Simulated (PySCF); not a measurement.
**Geometry relaxation, with input and output: C2H6F2OSi**

System: C2H6F2OSi, SMILES OC(F)(F)C[SiH3].
Method: PBE0-D3(BJ)/def2-SVP geometry optimisation, gas phase (PySCF 2.14.0).

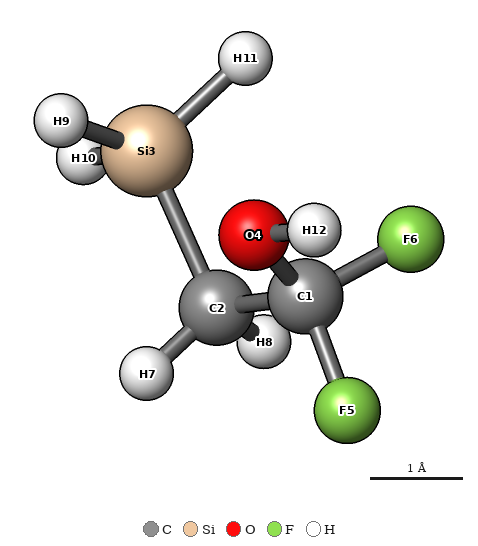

*The structure as given in the input (ball-and-stick view, seen at a tilt; atoms are numbered from 1 in the order of the input).*

Input file
```
{"job": {"xc": "PBE0", "basis": "def2-SVP", "d3": "d3bj", "grid": 2, "kind": "geom", "shake": 0.01}, "charge": 0, "multiplicity": 1}
C     -1.111966    -0.197279     0.061894
C      0.104674    -0.582530    -0.675902
Si     1.583710     0.241873     0.176613
O     -1.135710     1.154856     0.275397
F     -2.278805    -0.571023    -0.611844
F     -1.241701    -0.838720     1.251730
H      0.019753    -0.245961    -1.704065
H      0.183057    -1.659015    -0.677988
H      1.601201     1.676165    -0.106302
H      2.787090    -0.416030    -0.358285
H      1.500659     0.006110     1.633055
H     -1.973472     1.403969     0.752697
```

The first line tells a small driver script what to run in PySCF; the rest is the geometry in Å.

Machine: 1 CPU thread, shared host.

Command:
```bash
OMP_NUM_THREADS=1 python <driver script> task.json out
```

The program's output
```
step   0  E = -643.39974468  max force = 0.045082
step   1  E = -643.40460905  max force = 0.006936
step   2  E = -643.40484996  max force = 0.001667
step   3  E = -643.40488193  max force = 0.001160
step   4  E = -643.40489133  max force = 0.000270
optimisation converged
```

Trajectory as extended XYZ (Å, eV, eV/Å), 5 frames, from step=0 to step=4
```
12
Properties=species:S:1:pos:R:3:forces:R:3 step=0 energy=-17507.79882
C    -1.1120   -0.1973    0.0619   -2.3182   0.5176   0.0904
C     0.1047   -0.5825   -0.6759    0.3905   0.4012   0.4844
Si    1.5837    0.2419    0.1766   -0.0614  -0.4566  -0.1258
O    -1.1357    1.1549    0.2754   -1.0439  -0.0864   0.4108
F    -2.2788   -0.5710   -0.6118    0.9125   0.3261   0.2601
F    -1.2417   -0.8387    1.2517    0.3465  -0.0686  -0.0515
H     0.0198   -0.2460   -1.7041   -0.0343   0.2009  -0.4457
H     0.1831   -1.6590   -0.6780    0.1148  -0.6974   0.0149
H     1.6012    1.6762   -0.1063    0.1041   0.4935  -0.1294
H     2.7871   -0.4160   -0.3583    0.4482  -0.0913  -0.1100
H     1.5007    0.0061    1.6331    0.0122  -0.0252   0.2447
H    -1.9735    1.4040    0.7527    1.1290  -0.5138  -0.6431
12
Properties=species:S:1:pos:R:3:forces:R:3 step=1 energy=-17507.93118
C    -1.1904   -0.1794    0.0616    0.3567  -0.1252   0.0053
C     0.1065   -0.5298   -0.6215    0.0036   0.1333   0.0736
Si    1.6534    0.2311    0.1745   -0.1459  -0.0603   0.0487
O    -1.2862    1.1523    0.2827    0.3121  -0.1180  -0.1623
F    -2.2405   -0.6042   -0.6807   -0.2492  -0.0240  -0.0364
F    -1.2961   -0.8591    1.2381   -0.0585   0.0906  -0.0069
H     0.0323   -0.1881   -1.6648    0.0510  -0.0586  -0.0288
H     0.1887   -1.6261   -0.6203    0.0048  -0.0117  -0.0789
H     1.7266    1.6868   -0.1211    0.0313   0.0647  -0.0013
H     2.8625   -0.4425   -0.3839    0.0065  -0.0211  -0.0417
H     1.6126    0.0069    1.6472    0.0353   0.0230   0.0376
H    -2.1303    1.3248    0.7051   -0.3476   0.1071   0.1911
12
Properties=species:S:1:pos:R:3:forces:R:3 step=2 energy=-17507.93774
C    -1.1886   -0.1840    0.0569    0.0171   0.0214   0.0733
C     0.1075   -0.5328   -0.6264   -0.0815   0.0194   0.0543
Si    1.6456    0.2300    0.1801   -0.0323  -0.0022   0.0343
O    -1.2785    1.1483    0.2754   -0.0173   0.0857  -0.0239
F    -2.2580   -0.6022   -0.6705   -0.0045  -0.0362  -0.0276
F    -1.2976   -0.8480    1.2411    0.0179  -0.0314  -0.0272
H     0.0437   -0.1941   -1.6715    0.0179  -0.0150  -0.0061
H     0.1937   -1.6291   -0.6334    0.0069  -0.0087  -0.0375
H     1.7271    1.6896   -0.1124    0.0101  -0.0043   0.0045
H     2.8511   -0.4457   -0.3881   -0.0024  -0.0050  -0.0155
H     1.6164    0.0077    1.6553    0.0099   0.0102  -0.0070
H    -2.1234    1.3330    0.7106    0.0582  -0.0339  -0.0217
12
Properties=species:S:1:pos:R:3:forces:R:3 step=3 energy=-17507.93861
C    -1.1889   -0.1818    0.0572    0.0115  -0.0158  -0.0029
C     0.1044   -0.5325   -0.6256   -0.0165  -0.0105   0.0209
Si    1.6418    0.2272    0.1840    0.0090  -0.0030   0.0024
O    -1.2746    1.1527    0.2684   -0.0596   0.0046   0.0117
F    -2.2591   -0.6039   -0.6691    0.0075   0.0077   0.0078
F    -1.2954   -0.8454    1.2416   -0.0026   0.0217  -0.0103
H     0.0450   -0.1940   -1.6711    0.0099   0.0054   0.0002
H     0.1911   -1.6291   -0.6379   -0.0005   0.0010  -0.0141
H     1.7292    1.6873   -0.1058    0.0024  -0.0083   0.0036
H     2.8429   -0.4508   -0.3917   -0.0001   0.0006  -0.0023
H     1.6192    0.0048    1.6591   -0.0001   0.0018  -0.0050
H    -2.1168    1.3380    0.7079    0.0393  -0.0052  -0.0119
12
Properties=species:S:1:pos:R:3:forces:R:3 step=4 energy=-17507.93887
C    -1.1899   -0.1786    0.0570   -0.0139  -0.0058  -0.0121
C     0.1030   -0.5316   -0.6244    0.0063  -0.0044   0.0098
Si    1.6430    0.2226    0.1859    0.0124  -0.0079  -0.0079
O    -1.2776    1.1567    0.2635   -0.0008  -0.0087  -0.0064
F    -2.2601   -0.6033   -0.6681    0.0046  -0.0004   0.0004
F    -1.2970   -0.8379    1.2431    0.0011   0.0136   0.0058
H     0.0472   -0.1918   -1.6697    0.0032   0.0114   0.0018
H     0.1881   -1.6283   -0.6404   -0.0073   0.0021  -0.0021
H     1.7357    1.6825   -0.1011   -0.0013  -0.0013   0.0012
H     2.8408   -0.4578   -0.3946   -0.0009   0.0002   0.0016
H     1.6234   -0.0012    1.6603   -0.0023  -0.0028   0.0015
H    -2.1175    1.3413    0.7056   -0.0012   0.0039   0.0066
```

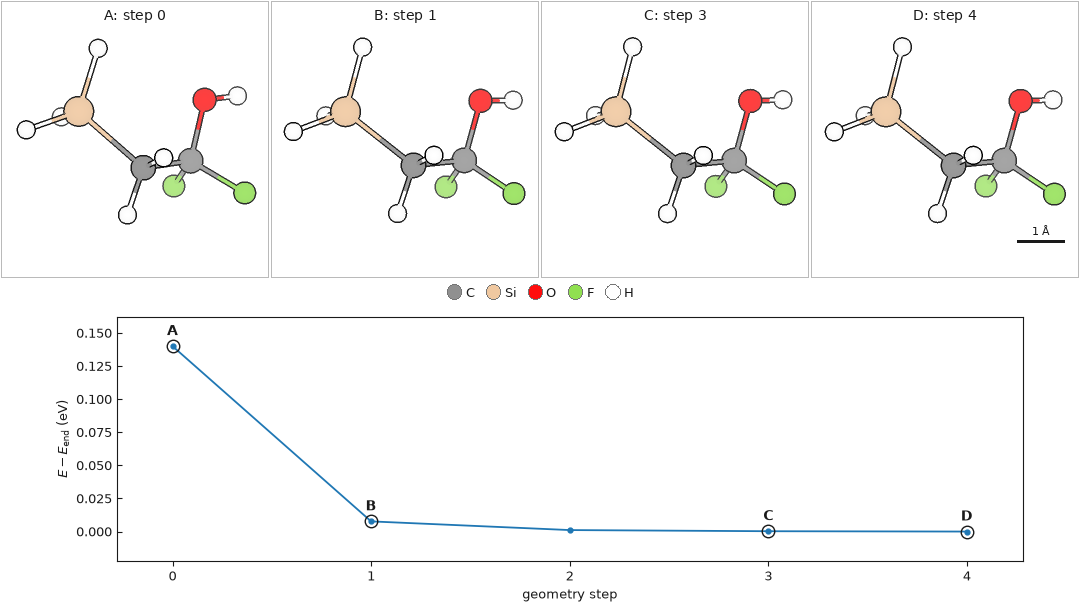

*Frames of the relaxation (ball-and-stick view, seen at a tilt) above the curves, on which the letters mark them (steps are counted from 0).*

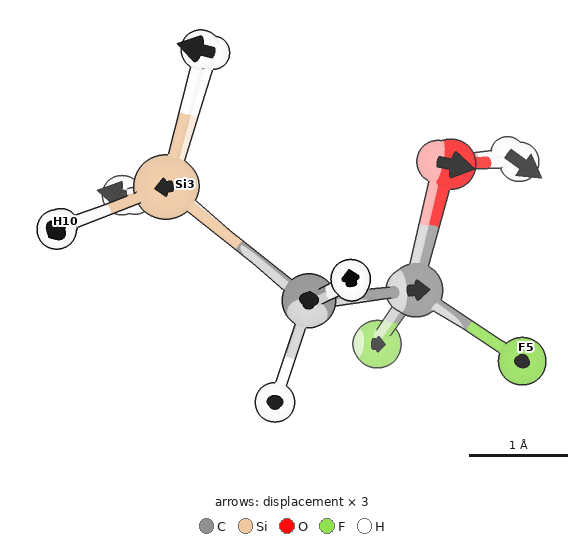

*Start (faint) and end (solid) with the displacements as black arrows, magnified 3 times (ball-and-stick view, seen at a tilt). The two geometries are laid on each other by the best rigid fit.*

The energy falls by 0.140 eV in 4 geometry steps. Largest force component: 2.3 eV/Å at the start, 0.014 eV/Å at the end. The largest move after the best rigid fit is that of H12, 0.15 Å. Largest moves by element: H 0.15 Å, O 0.14 Å, C 0.08 Å, Si 0.07 Å, F 0.05 Å. Among the contacts that change: C1–F5 1.398 → 1.361 Å, C1–C2 1.474 → 1.504 Å, O4–H12 0.996 → 0.967 Å, Si3–H9 1.462 → 1.491 Å. Among the angles that change: C1–C2–Si3 107.8° → 114.3°, C2–C1–F6 113.2° → 110.4°, Si3–C2–H8 112.2° → 109.9°. (Atoms are counted from 1 in the order of the input.)

Results in brief

| quantity | value |
| --- | --- |
| outcome | converged |
| total energy | −643.404891 hartree |
| dipole moment | 0.59 D |
| point group | C1 |
| wall time | 38 s |
| peak memory | 0.64 GiB |

Hardware: one thread of Arm Neoverse V1. The machine was shared with other jobs.
